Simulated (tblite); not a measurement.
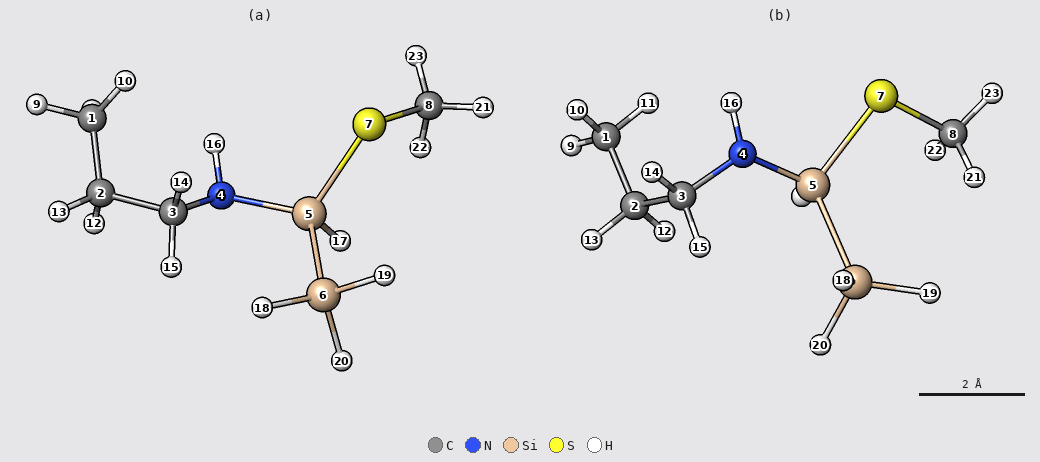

The structure of C₄H₁₅NSSi₂ before (left) and after (right) a relaxation, at one scale.

Style: ball-and-stick. Shown at a tilt.

All numbers below come from tblite, GFN2-xTB geometry optimisation, gas phase. 

What changed between the two?

Answer. The atom that moves furthest after the best rigid fit is H16 (1.74 Å). Largest moves by element: H 1.74 Å, N 1.54 Å, S 0.73 Å, Si 0.64 Å, C 0.63 Å. Among the contacts that change: Si5–Si6 2.200 → 2.315 Å, N4–Si5 1.773 → 1.711 Å, C1–H11 1.131 → 1.088 Å, C1–C2 1.483 → 1.524 Å. Among the angles between lasting bonds that change: N4–Si5–S7 114.4° → 101.4°, N4–Si5–H17 104.6° → 115.6°, Si5–S7–C8 108.3° → 98.2°. Groups turn about Si5–S7 by about 65°, S7–C8 by about 60°, C1–C2 by about 40°. Over 253 geometry steps the energy falls by 98.9 kJ/mol. The run took 5.1 s on 1 thread of Arm Neoverse N1, on a shared host.
